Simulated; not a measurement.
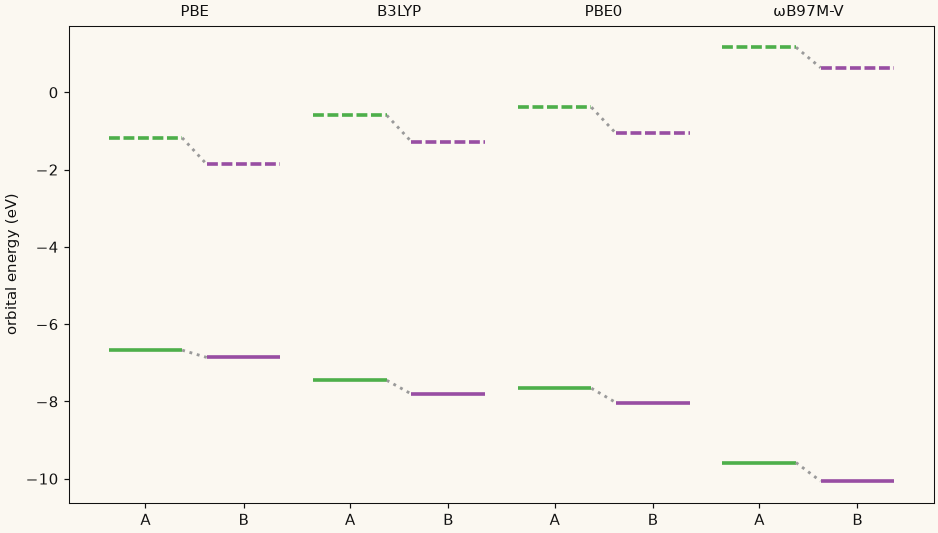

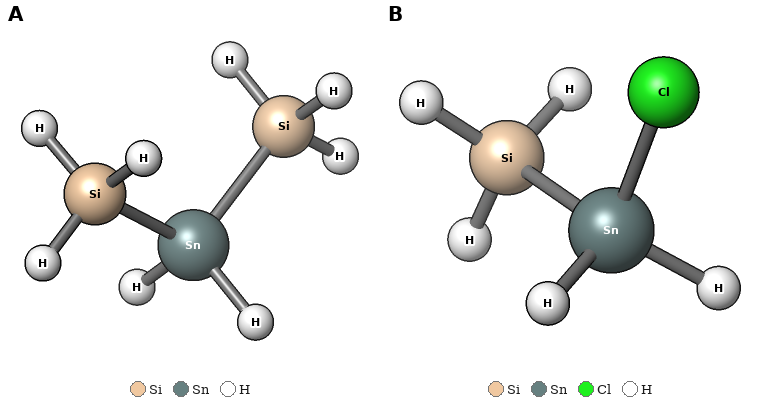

One change: A, SnSi₂H₈ (SMILES [SiH3][SnH2][SiH3]), becomes B, SnSiH₅Cl (SMILES [SiH3][SnH2][Cl]). SiH₃ on Sn is replaced by Cl. HOMO (solid) and LUMO (dashed) computed in def2-TZVPP at PBE0-D4/def2-TZVP geometries, both minima by their frequencies, gas phase. Empty levels above zero depend strongly on the basis.

What does the change do to HOMO and LUMO?

PBE: the HOMO falls by 0.19 eV, the LUMO falls by 0.69 eV, and the separation goes from 5.50 to 5.00 eV. B3LYP: the HOMO falls by 0.35 eV, the LUMO falls by 0.68 eV, and the separation goes from 6.86 to 6.53 eV. PBE0: the HOMO falls by 0.37 eV, the LUMO falls by 0.68 eV, and the separation goes from 7.28 to 6.97 eV. ωB97M-V: the HOMO falls by 0.48 eV, the LUMO falls by 0.53 eV, and the separation goes from 10.75 to 10.70 eV.

Do the functionals agree on the effect?

They agree on the direction for both levels; the HOMO shift lies between −0.48 and −0.19 eV and the LUMO shift between −0.69 and −0.53 eV, while the separations themselves differ by up to 5.7 eV between functionals.

Known limits of this run: core potentials past krypton; spin-orbit coupling is left out, and with Sn it can shift these values.
